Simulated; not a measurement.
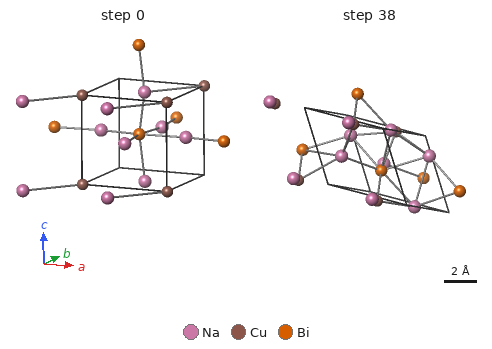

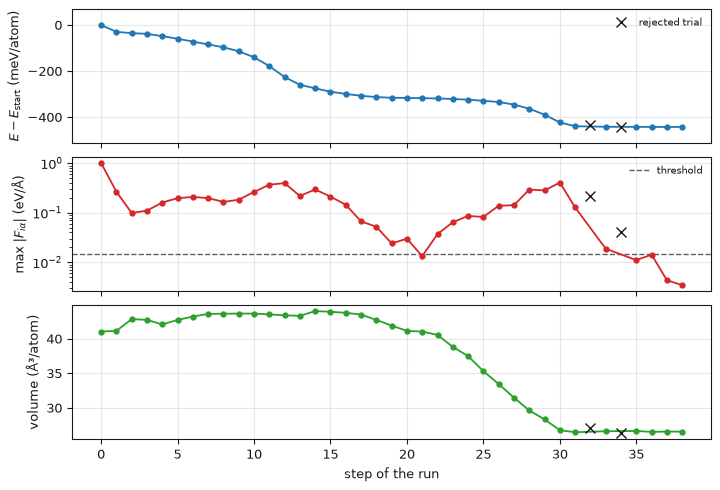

First and last geometry of a relaxation of crystalline Na3CuBi (built on the cubic perovskite type) (coarse preliminary run), with the history of the run. The picture is a ball-and-stick view of the cell of the calculation, seen slightly off an axis.

Method: DFT PBE, scalar-relativistic, plane waves, PAW.

Input
```yaml
crystal:
  lattice:
    - [5.8681826083, 0.0853621976, -0.0195553695]
    - [0.0853621976, 5.9759119543, -0.034664566]
    - [-0.0195553695, -0.034664566, 5.8542081731]
  atoms:
    - { symbol: Na, position: [0.9984901379, 0.5207548509, 0.51053706] }
    - { symbol: Na, position: [0.5143907612, 0.9805007893, 0.5007172147] }
    - { symbol: Na, position: [0.5211955616, 0.5013284412, 0.9824723074] }
    - { symbol: Cu, position: [0.0028759253, 1.0101709286, -0.0029765156] }
    - { symbol: Bi, position: [0.463047614, 0.48724499, 0.5092499335] }
basis:
  ecutwfc: 420
kpoints:
  mp_grid: { grid: [4, 4, 4] }
hamiltonian:
  xc: pbe
scf:
  occupations: { method: gaussian, width: 0.1 }
output:
  forces: true
  stress: true
  eigenvalues: true
relax:
  adjacent_minimum: "off"
  f_tol: 0.015
  max_steps: 120
  cell: { stress_tol: 0.15 }
```

Command:
```bash
dft run input.yaml --threads 1 --pin off --max-ram 2560MiB --backend cpu --events-out ev --progress --plain --runs-dir out
```

Q: Read the history and describe the run.

A: The run was cut off at its time limit before the program reported convergence, but its last step already meets the force threshold: the largest component is 0.0034 eV/Å against 0.015 eV/Å. The pressure is within 0.01 GPa of its target. After 36 accepted moves (38 points after the start) the energy has fallen by 442 meV per atom. The largest force component goes from 1 to 0.0034 eV/Å. Pressure: 0.53 GPa at the start and −0.01 GPa at the end. The line search rejected the trial steps at points 32, 34 of the run, counted from 0. The atom that moves furthest relative to the cell is Cu4 (1.97 Å roughly along [−3 −1 0]). By element the largest moves are Cu 1.97 Å, Na 1.87 Å, Bi 0.94 Å. Cell: a 5.869 → 5.362 Å (−8.6 %), b 5.977 → 5.746 Å (−3.9 %), c 5.854 → 5.509 Å (−5.9 %), α 90.7° → 121.1°, β 90.4° → 113.6°, γ 88.3° → 74.5°. Volume −35.3 %. Among the contacts that change: Na1–Cu4 7.210 → 2.910 Å, Na1–Na2 7.084 → 3.168 Å, Na3–Bi5 6.310 → 3.365 Å, Na2–Bi5 6.795 → 3.942 Å. New near contacts form, among them: Cu4–Bi5 (5.15 → 2.71 Å), Na1–Cu4 (4.06 → 2.94 Å), Na1–Cu4 (7.21 → 2.91 Å), Na1–Na2 (4.36 → 3.30 Å). Bond angles that change, for instance: Na1–Bi5–Na3 96.7° → 156.2°, Bi5–Na1–Bi5 172.2° → 112.8°, Na1–Bi5–Na1 172.2° → 112.8°. The space group stays P1 (No. 1).

The PBE cell relaxation behind this (5 atoms in its input) was stopped at its time limit after 25 min of wall time on one thread of Arm Neoverse V1, with a peak memory of 0.66 GiB. The host was shared with other jobs. The program was a development build.
